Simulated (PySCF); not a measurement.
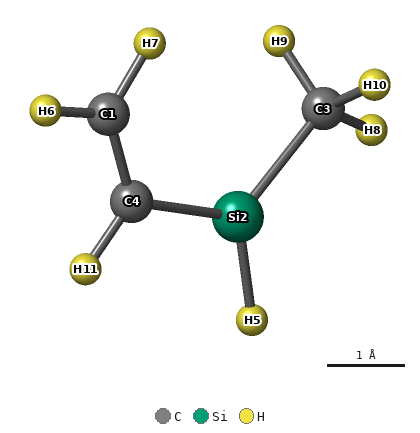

*The input geometry (ball-and-stick view, seen at a tilt; atoms are numbered from 1 in the order of the input).*

Geometry relaxation, with input and output: C3H7Si (charge +1)

C3H7Si, charge +1, SMILES C=C[SiH+]C, computed with PBE0-D3(BJ)/def2-SVP geometry optimisation, gas phase (PySCF 2.14.0).

### Output
```
step   0  E = -407.26779296  max force = 0.032884
step   1  E = -407.27178604  max force = 0.004524
step   2  E = -407.27190890  max force = 0.001357
step   3  E = -407.27195471  max force = 0.000785
step   4  E = -407.27196600  max force = 0.000269
optimisation converged
```

### Trajectory as extended XYZ (Å, eV, eV/Å), 5 frames, from step=0 to step=4
```
11
Properties=species:S:1:pos:R:3:forces:R:3 step=0 energy=-11082.32113
C    -0.4571   -2.2937   -0.5797   -0.2713  -0.0835   0.2392
Si   -0.6502    0.5467   -0.4893   -0.4741  -1.5453   0.4501
C    -2.0650    0.7615    0.7215    0.5944   0.1212  -0.7145
C    -0.0062   -1.1178   -1.0257   -0.2155   1.6910   0.1151
H     0.0255    1.6978   -1.0674    0.1984   0.4497  -0.1798
H    -0.0375   -3.2232   -0.9319    0.2753  -0.5166  -0.2253
H    -1.2505   -2.3845    0.1455   -0.4805  -0.0352   0.4322
H    -2.4034    1.7995    0.7689    0.0568   0.3214  -0.0862
H    -2.9269    0.1492    0.4485   -0.2017  -0.3426  -0.1757
H    -1.7715    0.4709    1.7321    0.2561  -0.2009   0.3663
H     0.7986   -1.1204   -1.7580    0.2621   0.1408  -0.2213
11
Properties=species:S:1:pos:R:3:forces:R:3 step=1 energy=-11082.42979
C    -0.4453   -2.1615   -0.6619    0.0308   0.0413  -0.0333
Si   -0.6911    0.5751   -0.4533    0.0404  -0.2326  -0.0332
C    -2.0499    0.5717    0.7806   -0.0029   0.1026  -0.0310
C     0.0089   -0.9625   -1.0984   -0.0956   0.0199   0.1139
H    -0.1098    1.8406   -0.9599   -0.0621   0.0122   0.0640
H    -0.0174   -3.1014   -1.0314   -0.0130   0.0219   0.0075
H    -1.2520   -2.2584    0.0751    0.0226  -0.0033  -0.0243
H    -2.4549    1.5878    0.9039   -0.0139  -0.0150   0.0197
H    -2.8675   -0.1067    0.4788    0.0614   0.0183  -0.0148
H    -1.6854    0.2261    1.7668    0.0417   0.0166  -0.0690
H     0.8203   -0.9245   -1.8352   -0.0093   0.0181   0.0005
11
Properties=species:S:1:pos:R:3:forces:R:3 step=2 energy=-11082.43313
C    -0.4272   -2.1922   -0.6799   -0.0302   0.0127   0.0123
Si   -0.7065    0.5513   -0.4409    0.0493   0.0399  -0.0449
C    -2.0598    0.6049    0.7886   -0.0350  -0.0024  -0.0188
C     0.0013   -0.9750   -1.0867   -0.0184  -0.0698   0.0264
H    -0.1278    1.8164   -0.9458   -0.0033   0.0147   0.0117
H     0.0221   -3.1124   -1.0706   -0.0018   0.0029   0.0001
H    -1.2339   -2.3250    0.0501   -0.0013  -0.0009   0.0060
H    -2.4503    1.6284    0.8957    0.0134  -0.0088  -0.0092
H    -2.8841   -0.0688    0.5009    0.0017  -0.0196   0.0217
H    -1.6902    0.2724    1.7757    0.0150  -0.0138   0.0022
H     0.8126   -0.9136   -1.8218    0.0106   0.0449  -0.0075
11
Properties=species:S:1:pos:R:3:forces:R:3 step=3 energy=-11082.43438
C    -0.4415   -2.1786   -0.6703   -0.0110   0.0060  -0.0008
Si   -0.6985    0.5629   -0.4496   -0.0044   0.0084   0.0029
C    -2.0506    0.5898    0.7802   -0.0355   0.0404  -0.0089
C     0.0013   -0.9693   -1.0845    0.0398  -0.0292  -0.0347
H    -0.1273    1.8342   -0.9470    0.0052   0.0044   0.0031
H    -0.0011   -3.1060   -1.0535    0.0013  -0.0058  -0.0014
H    -1.2511   -2.2979    0.0586   -0.0025   0.0014   0.0053
H    -2.4549    1.6065    0.8963   -0.0054  -0.0079   0.0070
H    -2.8646   -0.0955    0.4912   -0.0034  -0.0109   0.0136
H    -1.6703    0.2543    1.7620    0.0117  -0.0038   0.0147
H     0.8147   -0.9142   -1.8182    0.0042  -0.0030  -0.0008
11
Properties=species:S:1:pos:R:3:forces:R:3 step=4 energy=-11082.43468
C    -0.4442   -2.1749   -0.6714    0.0094  -0.0092  -0.0117
Si   -0.6980    0.5613   -0.4513    0.0051   0.0123  -0.0054
C    -2.0507    0.5879    0.7805   -0.0098   0.0002  -0.0139
C     0.0070   -0.9698   -1.0885   -0.0115   0.0069   0.0076
H    -0.1285    1.8346   -0.9465    0.0024   0.0032   0.0056
H    -0.0090   -3.1070   -1.0495    0.0003  -0.0031  -0.0013
H    -1.2562   -2.2861    0.0564    0.0005  -0.0005  -0.0007
H    -2.4588    1.6029    0.8961   -0.0011  -0.0005  -0.0012
H    -2.8627   -0.1024    0.4974    0.0016  -0.0033   0.0107
H    -1.6656    0.2561    1.7623    0.0083   0.0035   0.0045
H     0.8225   -0.9162   -1.8202   -0.0052  -0.0095   0.0058
```

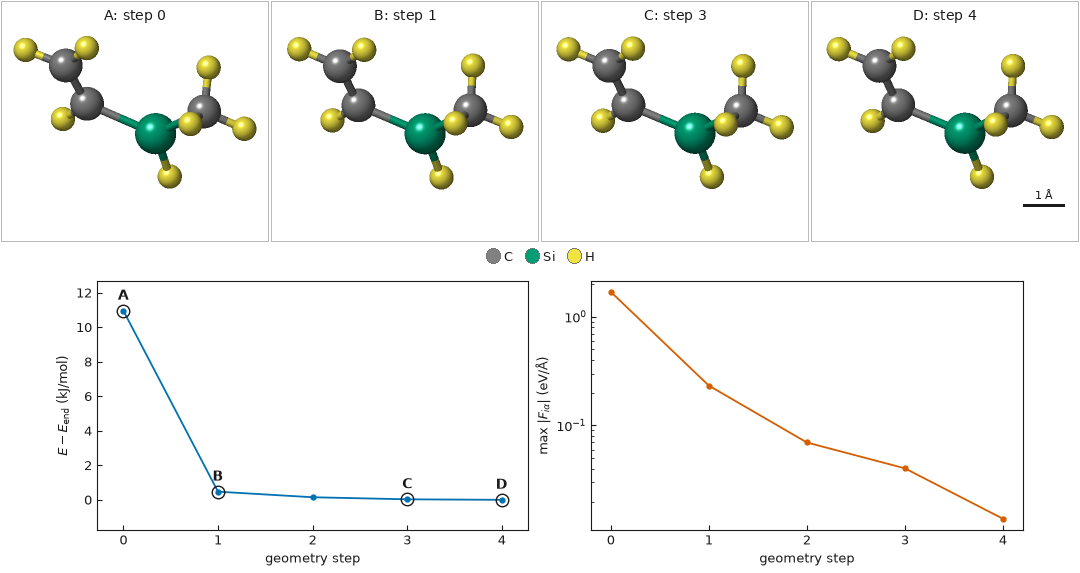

*Frames of the relaxation (ball-and-stick view, seen at a tilt) above the curves, on which the letters mark them (steps are counted from 0).*

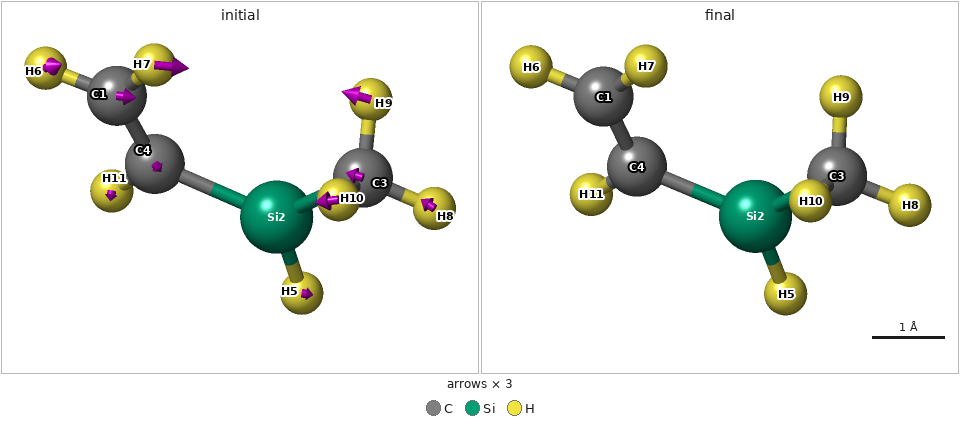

*Before (left) and after (right) the relaxation, at one scale (ball-and-stick view, seen at a tilt). The pink arrows give the displacements, magnified 3 times.*

After 4 geometry steps the energy has fallen by 11.0 kJ/mol. Largest force component: 1.7 eV/Å at the start, 0.014 eV/Å at the end. The largest move after the best rigid fit is that of H7, 0.16 Å. By element the largest moves are H 0.16 Å, C 0.10 Å, Si 0.02 Å. Among the contacts that change: Si2–C4 1.864 → 1.802 Å, Si2–C3 1.874 → 1.830 Å, Si2–H5 1.455 → 1.480 Å, C1–H6 1.079 → 1.096 Å. Among the angles that change: C1–C4–Si2 125.0° → 121.2°, Si2–C4–H11 116.8° → 119.0°. (Atoms are counted from 1 in the order of the input.)

The run was set up as follows.

### The input
```
{"job": {"xc": "PBE0", "basis": "def2-SVP", "d3": "d3bj", "grid": 1, "kind": "geom"}, "charge": 1, "multiplicity": 1}
C     -0.457122    -2.293662    -0.579714
Si    -0.650172     0.546657    -0.489274
C     -2.064946     0.761457     0.721499
C     -0.006212    -1.117818    -1.025675
H      0.025466     1.697823    -1.067369
H     -0.037478    -3.223188    -0.931874
H     -1.250473    -2.384519     0.145473
H     -2.403385     1.799493     0.768929
H     -2.926923     0.149214     0.448517
H     -1.771498     0.470938     1.732138
H      0.798613    -1.120423    -1.758008
```

The first line tells a small driver script what to run in PySCF; the rest is the geometry in Å.

Command:
```bash
OMP_NUM_THREADS=1 python <driver script> task.json out
```

### Key numbers

| quantity | value |
| --- | --- |
| outcome | converged |
| total energy | −407.271966 hartree |
| point group | C1 |
| hardware | 1 CPU thread, shared host |
| wall time | 14 s |
| peak memory | 0.45 GiB |

Hardware: one thread of Arm Neoverse V1. The machine was shared with other jobs.
